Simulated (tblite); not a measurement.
## Run report: C3H8OSSi, geometry relaxation (part 1 of 3)

C3H8OSSi, computed with GFN2-xTB geometry optimisation, gas phase (tblite 0.8.0).

It belongs to a series of runs on one base structure; here: H on C replaced by SH.

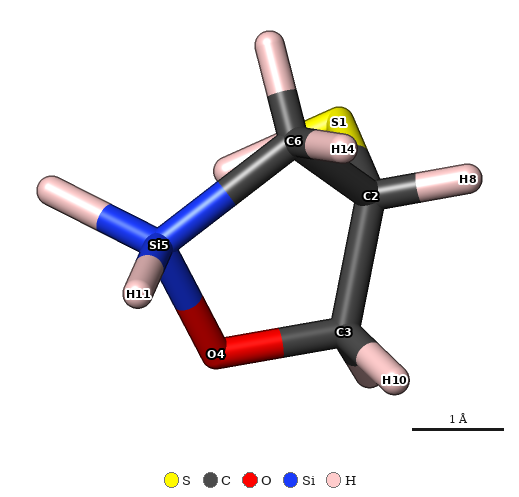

The starting structure (stick view, seen at a tilt; atoms are numbered from 1 in the order of the input).

The input:
```
{"job": {"kind": "relax", "xc": "GFN2-xTB", "basis": "xTB"}, "charge": 0, "multiplicity": 1}
S      2.076800     0.156200    -1.135400
C      0.709800    -0.753800    -0.303400
C     -0.601000    -0.653500    -1.084300
O     -1.288100     0.591100    -0.770300
Si    -0.930900     1.048200     0.823000
C      0.449000    -0.200100     1.116800
H      1.385300     1.297900    -1.353500
H      1.056300    -1.794600    -0.236700
H     -0.452500    -0.698100    -2.170700
H     -1.283300    -1.479500    -0.813900
H     -2.090500     0.809600     1.707300
H     -0.429800     2.440000     0.828300
H      1.331500     0.232600     1.611000
H      0.066800    -0.996300     1.759700
```

The first line tells a small driver script what to run in tblite; the rest is the geometry in Å.

Hardware: 1 CPU thread, shared host.

Run as:
```bash
OMP_NUM_THREADS=1 python <driver script> task.json out
```

The program's output:
```
step      E/eV     max force
  0    -532.87526    1.856
  1    -532.96011    0.975
  2    -532.99872    0.420
  3    -533.00758    0.297
  4    -533.01921    0.215
  5    -533.02240    0.193
  6    -533.03001    0.170
  7    -533.03276    0.126
  8    -533.03500    0.096
  9    -533.03637    0.094
 10    -533.03796    0.095
 11    -533.03938    0.099
 12    -533.04039    0.067
 13    -533.04085    0.057
 14    -533.04112    0.045
 15    -533.04140    0.048
 16    -533.04169    0.048
 17    -533.04196    0.038
 18    -533.04221    0.045
 19    -533.04251    0.058
 20    -533.04292    0.058
 21    -533.04339    0.053
 22    -533.04373    0.042
 23    -533.04392    0.023
 24    -533.04403    0.026
 25    -533.04413    0.028
 26    -533.04427    0.035
 27    -533.04442    0.028
 28    -533.04458    0.033
 29    -533.04475    0.041
 30    -533.04492    0.034
 31    -533.04511    0.034
 32    -533.04529    0.041
 33    -533.04545    0.039
 34    -533.04562    0.047
 35    -533.04580    0.040
 36    -533.04595    0.028
 37    -533.04605    0.019
 38    -533.04609    0.015
 39    -533.04613    0.017
 40    -533.04617    0.019
 41    -533.04620    0.014
 42    -533.04622    0.008
```

Trajectory as extended XYZ (Å, eV, eV/Å), 43 frames, from step=0 to step=42:
```
14
Properties=species:S:1:pos:R:3:forces:R:3 step=0 energy=-532.87526
S     2.0768    0.1562   -1.1354   -0.4480   0.1840  -0.0150
C     0.7098   -0.7538   -0.3034    0.0370   0.0260   0.6590
C    -0.6010   -0.6535   -1.0843   -0.6840   0.6790   0.0380
O    -1.2881    0.5911   -0.7703    1.1900  -0.8660   1.1300
Si   -0.9309    1.0482    0.8230   -0.7350   0.5420  -0.9380
C     0.4490   -0.2001    1.1168    0.0820  -0.0530  -0.1150
H     1.3853    1.2979   -1.3535    0.1760  -0.3840   0.1170
H     1.0563   -1.7946   -0.2367   -0.0130   0.2300  -0.2610
H    -0.4525   -0.6981   -2.1707    0.0460   0.1740   0.1860
H    -1.2833   -1.4795   -0.8139    0.2780   0.1910   0.0330
H    -2.0905    0.8096    1.7073    0.2450   0.0710  -0.2580
H    -0.4298    2.4400    0.8283   -0.2180  -0.3460  -0.1060
H     1.3315    0.2326    1.6110   -0.1810  -0.3660  -0.4000
H     0.0668   -0.9963    1.7597    0.2230  -0.0810  -0.0720
14
Properties=species:S:1:pos:R:3:forces:R:3 step=1 energy=-532.96011
S     2.0704    0.1589   -1.1356   -0.2860  -0.0080   0.0180
C     0.7103   -0.7534   -0.2940   -0.1240   0.0690   0.2800
C    -0.6107   -0.6438   -1.0837   -0.0690   0.2190   0.1950
O    -1.2711    0.5787   -0.7541    0.6360  -0.4060   0.6180
Si   -0.9414    1.0559    0.8096   -0.3100   0.2410  -0.3970
C     0.4501   -0.2008    1.1152   -0.2250   0.0690  -0.0510
H     1.3878    1.2924   -1.3519    0.0460  -0.1960   0.0900
H     1.0561   -1.7914   -0.2404    0.0100   0.1350  -0.2240
H    -0.4519   -0.6956   -2.1680    0.0250   0.2180   0.1580
H    -1.2793   -1.4768   -0.8134    0.1710   0.1080   0.0420
H    -2.0870    0.8106    1.7036    0.1700   0.0700  -0.2320
H    -0.4329    2.4351    0.8267   -0.1870  -0.1940  -0.1360
H     1.3289    0.2273    1.6053   -0.0420  -0.2610  -0.3020
H     0.0700   -0.9975    1.7586    0.1830  -0.0640  -0.0590
14
Properties=species:S:1:pos:R:3:forces:R:3 step=2 energy=-532.99872
S     2.0615    0.1591   -1.1351   -0.0990  -0.1710   0.0420
C     0.7070   -0.7515   -0.2847   -0.1010   0.0110  -0.0070
C    -0.6142   -0.6362   -1.0782    0.3260  -0.2310   0.1290
O    -1.2508    0.5655   -0.7345    0.0030   0.0630  -0.0440
Si   -0.9516    1.0638    0.7964    0.0610   0.0450   0.2440
C     0.4441   -0.1990    1.1135   -0.2470   0.1030   0.0630
H     1.3895    1.2861   -1.3491   -0.0810   0.0030   0.0590
H     1.0564   -1.7871   -0.2472    0.0120   0.0810  -0.1530
H    -0.4511   -0.6892   -2.1632    0.0190   0.2400   0.1690
H    -1.2740   -1.4734   -0.8122    0.0730   0.0070   0.0600
H    -2.0818    0.8127    1.6966    0.0440   0.0600  -0.1630
H    -0.4386    2.4289    0.8227   -0.1290   0.0070  -0.1600
H     1.3273    0.2193    1.5960    0.0220  -0.1560  -0.2180
H     0.0756   -0.9994    1.7568    0.0960  -0.0610  -0.0200
14
Properties=species:S:1:pos:R:3:forces:R:3 step=3 energy=-533.00758
S     2.0583    0.1567   -1.1345   -0.0610  -0.1420   0.0310
C     0.7052   -0.7511   -0.2829   -0.0540   0.0080  -0.0100
C    -0.6105   -0.6380   -1.0756    0.2260  -0.1580   0.1090
O    -1.2469    0.5638   -0.7314   -0.0520   0.0920  -0.0900
Si   -0.9528    1.0661    0.7975    0.0990  -0.0120   0.2080
C     0.4398   -0.1973    1.1141   -0.1580   0.0380   0.0530
H     1.3887    1.2849   -1.3477   -0.0830   0.0090   0.0580
H     1.0566   -1.7850   -0.2507    0.0190   0.0430  -0.1110
H    -0.4506   -0.6845   -2.1598    0.0380   0.2100   0.1230
H    -1.2719   -1.4726   -0.8110    0.0520  -0.0320   0.0640
H    -2.0802    0.8139    1.6929   -0.0260   0.0490  -0.1050
H    -0.4415    2.4279    0.8196   -0.1010   0.0740  -0.1550
H     1.3272    0.2155    1.5911    0.0400  -0.1150  -0.1780
H     0.0780   -1.0007    1.7562    0.0590  -0.0630   0.0030
14
Properties=species:S:1:pos:R:3:forces:R:3 step=4 energy=-533.01921
S     2.0517    0.1499   -1.1328    0.0050  -0.0140  -0.0070
C     0.7016   -0.7502   -0.2793    0.0470  -0.0180   0.0210
C    -0.6013   -0.6429   -1.0688   -0.0910   0.0710   0.0200
O    -1.2411    0.5627   -0.7281   -0.0610   0.0780  -0.0400
Si   -0.9526    1.0694    0.8027    0.0920  -0.0620   0.0000
C     0.4303   -0.1947    1.1162    0.0800  -0.1210   0.0240
H     1.3854    1.2828   -1.3438   -0.0560  -0.0210   0.0600
H     1.0575   -1.7809   -0.2588    0.0280  -0.0350  -0.0160
H    -0.4485   -0.6717   -2.1516    0.0760   0.1180   0.0330
H    -1.2671   -1.4726   -0.8074    0.0290  -0.0790   0.0610
H    -2.0791    0.8172    1.6849   -0.1500   0.0250   0.0090
H    -0.4487    2.4288    0.8106   -0.0540   0.1590  -0.1350
H     1.3281    0.2064    1.5785    0.0680  -0.0350  -0.0820
H     0.0831   -1.0046    1.7556   -0.0120  -0.0670   0.0510
14
Properties=species:S:1:pos:R:3:forces:R:3 step=5 energy=-533.02240
S     2.0500    0.1479   -1.1324    0.0190   0.0240  -0.0160
C     0.7013   -0.7503   -0.2780    0.0400  -0.0310   0.0090
C    -0.6002   -0.6431   -1.0668   -0.1330   0.1040   0.0010
O    -1.2404    0.5636   -0.7277   -0.0480   0.0550  -0.0070
Si   -0.9512    1.0694    0.8041    0.0570  -0.0320  -0.0230
C     0.4289   -0.1959    1.1172    0.1170  -0.1350   0.0110
H     1.3837    1.2819   -1.3419   -0.0450  -0.0300   0.0590
H     1.0581   -1.7804   -0.2613    0.0250  -0.0530   0.0040
H    -0.4468   -0.6665   -2.1488    0.0730   0.0860   0.0110
H    -1.2653   -1.4738   -0.8055    0.0260  -0.0650   0.0470
H    -2.0811    0.8184    1.6828   -0.1400   0.0250   0.0120
H    -0.4515    2.4314    0.8061   -0.0520   0.1360  -0.1260
H     1.3294    0.2035    1.5739    0.0810  -0.0160  -0.0430
H     0.0843   -1.0066    1.7562   -0.0200  -0.0660   0.0600
14
Properties=species:S:1:pos:R:3:forces:R:3 step=6 energy=-533.03001
S     2.0459    0.1434   -1.1320    0.0470   0.0950  -0.0260
C     0.7012   -0.7517   -0.2747   -0.0090  -0.0680  -0.0510
C    -0.6007   -0.6411   -1.0611   -0.1270   0.1050  -0.0420
O    -1.2398    0.5674   -0.7263   -0.0120  -0.0090   0.0840
Si   -0.9463    1.0693    0.8075   -0.0410   0.0560  -0.0200
C     0.4286   -0.2027    1.1200    0.1350  -0.0910  -0.0110
H     1.3778    1.2784   -1.3347   -0.0250  -0.0350   0.0540
H     1.0606   -1.7805   -0.2678    0.0030  -0.0840   0.0370
H    -0.4401   -0.6500   -2.1410    0.0370  -0.0030  -0.0370
H    -1.2597   -1.4784   -0.7993    0.0140   0.0100  -0.0080
H    -2.0899    0.8227    1.6771   -0.0510   0.0330  -0.0170
H    -0.4608    2.4417    0.7901   -0.0590   0.0230  -0.0940
H     1.3355    0.1950    1.5605    0.1050   0.0130   0.0650
H     0.0872   -1.0142    1.7597   -0.0170  -0.0460   0.0650
14
Properties=species:S:1:pos:R:3:forces:R:3 step=7 energy=-533.03276
S     2.0453    0.1432   -1.1323    0.0420   0.0810  -0.0150
C     0.7011   -0.7535   -0.2746   -0.0220  -0.0610  -0.0610
C    -0.6030   -0.6386   -1.0596   -0.0540   0.0550  -0.0440
O    -1.2404    0.5693   -0.7248   -0.0060  -0.0290   0.0990
Si   -0.9446    1.0699    0.8088   -0.0450   0.0590   0.0150
C     0.4308   -0.2071    1.1210    0.0860  -0.0290  -0.0090
H     1.3748    1.2766   -1.3309   -0.0270  -0.0170   0.0480
H     1.0616   -1.7821   -0.2696   -0.0150  -0.0780   0.0310
H    -0.4367   -0.6433   -2.1386    0.0060  -0.0280  -0.0460
H    -1.2573   -1.4802   -0.7968    0.0000   0.0480  -0.0360
H    -2.0946    0.8250    1.6747   -0.0020   0.0390  -0.0340
H    -0.4656    2.4466    0.7819   -0.0610  -0.0230  -0.0780
H     1.3400    0.1919    1.5563    0.0910   0.0020   0.0870
H     0.0879   -1.0180    1.7623    0.0060  -0.0180   0.0440
14
Properties=species:S:1:pos:R:3:forces:R:3 step=8 energy=-533.03500
S     2.0458    0.1446   -1.1328    0.0210   0.0340   0.0060
C     0.7007   -0.7561   -0.2758   -0.0080  -0.0290  -0.0350
C    -0.6057   -0.6357   -1.0594    0.0350  -0.0070  -0.0310
O    -1.2414    0.5705   -0.7219   -0.0050  -0.0400   0.0770
Si   -0.9437    1.0710    0.8105   -0.0090   0.0210   0.0490
C     0.4345   -0.2112    1.1217    0.0230   0.0350   0.0010
H     1.3717    1.2750   -1.3269   -0.0350   0.0090   0.0400
H     1.0621   -1.7852   -0.2704   -0.0340  -0.0530   0.0100
H    -0.4339   -0.6387   -2.1377   -0.0270  -0.0330  -0.0440
H    -1.2555   -1.4808   -0.7957   -0.0190   0.0680  -0.0590
H    -2.0987    0.8276    1.6723    0.0270   0.0400  -0.0370
H    -0.4705    2.4503    0.7738   -0.0560  -0.0420  -0.0620
H     1.3454    0.1896    1.5549    0.0510  -0.0260   0.0770
H     0.0886   -1.0213    1.7653    0.0360   0.0220   0.0080
14
Properties=species:S:1:pos:R:3:forces:R:3 step=9 energy=-533.03637
S     2.0466    0.1461   -1.1330    0.0000  -0.0010   0.0200
C     0.7005   -0.7581   -0.2771    0.0160   0.0000   0.0020
C    -0.6067   -0.6340   -1.0600    0.0730  -0.0330  -0.0150
O    -1.2422    0.5704   -0.7189   -0.0040  -0.0410   0.0420
Si   -0.9432    1.0719    0.8122    0.0300  -0.0210   0.0520
C     0.4371   -0.2129    1.1221   -0.0050   0.0560   0.0070
H     1.3694    1.2743   -1.3239   -0.0380   0.0230   0.0360
H     1.0617   -1.7880   -0.2705   -0.0440  -0.0260  -0.0040
H    -0.4329   -0.6369   -2.1382   -0.0410  -0.0230  -0.0360
H    -1.2550   -1.4798   -0.7963   -0.0330   0.0580  -0.0660
H    -2.1005    0.8297    1.6704    0.0260   0.0370  -0.0230
H    -0.4743    2.4517    0.7681   -0.0460  -0.0300  -0.0520
H     1.3494    0.1879    1.5558    0.0160  -0.0440   0.0530
H     0.0896   -1.0227    1.7671    0.0510   0.0450  -0.0160
14
Properties=species:S:1:pos:R:3:forces:R:3 step=10 energy=-533.03796
S     2.0474    0.1479   -1.1328   -0.0230  -0.0280   0.0310
C     0.7007   -0.7604   -0.2784    0.0410   0.0300   0.0430
C    -0.6066   -0.6327   -1.0609    0.0810  -0.0430   0.0040
O    -1.2430    0.5692   -0.7144    0.0000  -0.0350  -0.0060
Si   -0.9422    1.0726    0.8151    0.0660  -0.0610   0.0300
C     0.4402   -0.2136    1.1227   -0.0120   0.0520   0.0110
H     1.3659    1.2739   -1.3197   -0.0350   0.0260   0.0330
H     1.0603   -1.7917   -0.2707   -0.0470   0.0090  -0.0150
H    -0.4327   -0.6354   -2.1396   -0.0460  -0.0060  -0.0210
H    -1.2552   -1.4775   -0.7984   -0.0440   0.0270  -0.0650
H    -2.1021    0.8331    1.6677    0.0110   0.0290   0.0060
H    -0.4796    2.4525    0.7605   -0.0290  -0.0050  -0.0390
H     1.3542    0.1849    1.5579   -0.0180  -0.0520   0.0210
H     0.0919   -1.0232    1.7688    0.0540   0.0580  -0.0330
14
Properties=species:S:1:pos:R:3:forces:R:3 step=11 energy=-533.03938
S     2.0476    0.1491   -1.1320   -0.0340  -0.0320   0.0310
C     0.7016   -0.7620   -0.2787    0.0450   0.0420   0.0580
C    -0.6050   -0.6320   -1.0617    0.0510  -0.0350   0.0150
O    -1.2434    0.5671   -0.7099    0.0080  -0.0230  -0.0410
Si   -0.9402    1.0723    0.8182    0.0710  -0.0690  -0.0060
C     0.4430   -0.2135    1.1234    0.0000   0.0260   0.0080
H     1.3618    1.2738   -1.3148   -0.0240   0.0170   0.0310
H     1.0580   -1.7950   -0.2713   -0.0390   0.0340  -0.0140
H    -0.4332   -0.6338   -2.1412   -0.0360   0.0100  -0.0020
H    -1.2560   -1.4747   -0.8016   -0.0420  -0.0110  -0.0570
H    -2.1033    0.8369    1.6651    0.0000   0.0180   0.0340
H    -0.4854    2.4532    0.7523   -0.0110   0.0160  -0.0240
H     1.3586    0.1809    1.5601   -0.0290  -0.0410  -0.0010
H     0.0952   -1.0228    1.7699    0.0390   0.0480  -0.0310
14
Properties=species:S:1:pos:R:3:forces:R:3 step=12 energy=-533.04039
S     2.0470    0.1496   -1.1308   -0.0290  -0.0140   0.0210
C     0.7029   -0.7626   -0.2779    0.0230   0.0320   0.0390
C    -0.6029   -0.6321   -1.0619    0.0050  -0.0210   0.0140
O    -1.2433    0.5650   -0.7070    0.0160  -0.0070  -0.0510
Si   -0.9376    1.0711    0.8204    0.0400  -0.0410  -0.0340
C     0.4452   -0.2130    1.1241    0.0160  -0.0030   0.0020
H     1.3583    1.2740   -1.3104   -0.0110   0.0030   0.0320
H     1.0556   -1.7968   -0.2721   -0.0210   0.0400  -0.0050
H    -0.4343   -0.6323   -2.1423   -0.0160   0.0170   0.0120
H    -1.2573   -1.4728   -0.8052   -0.0290  -0.0390  -0.0450
H    -2.1040    0.8403    1.6636    0.0050   0.0110   0.0450
H    -0.4903    2.4539    0.7453    0.0010   0.0180  -0.0130
H     1.3616    0.1771    1.5618   -0.0140  -0.0160  -0.0050
H     0.0985   -1.0217    1.7702    0.0140   0.0210  -0.0120
14
Properties=species:S:1:pos:R:3:forces:R:3 step=13 energy=-533.04085
S     2.0462    0.1495   -1.1298   -0.0150   0.0030   0.0090
C     0.7038   -0.7622   -0.2768   -0.0050   0.0120   0.0090
C    -0.6018   -0.6327   -1.0618   -0.0210  -0.0120   0.0060
O    -1.2428    0.5638   -0.7066    0.0160   0.0030  -0.0370
Si   -0.9359    1.0700    0.8207    0.0030  -0.0060  -0.0370
C     0.4463   -0.2127    1.1244    0.0180  -0.0120   0.0000
H     1.3566    1.2741   -1.3079   -0.0050  -0.0030   0.0320
H     1.0541   -1.7968   -0.2726   -0.0050   0.0270   0.0040
H    -0.4351   -0.6313   -2.1425    0.0000   0.0140   0.0150
H    -1.2584   -1.4726   -0.8076   -0.0140  -0.0440  -0.0340
H    -2.1041    0.8419    1.6637    0.0200   0.0080   0.0380
H    -0.4923    2.4543    0.7422    0.0040   0.0080  -0.0090
H     1.3625    0.1751    1.5624    0.0070   0.0040   0.0010
H     0.1002   -1.0208    1.7701   -0.0030  -0.0020   0.0040
```

Run time: the GFN2-xTB geometry optimisation behind this (14 atoms in its input) needed 0.2 s of wall time on one thread of Arm Neoverse V2, with a peak memory of 0.18 GiB. The machine was shared, so the time is rough.
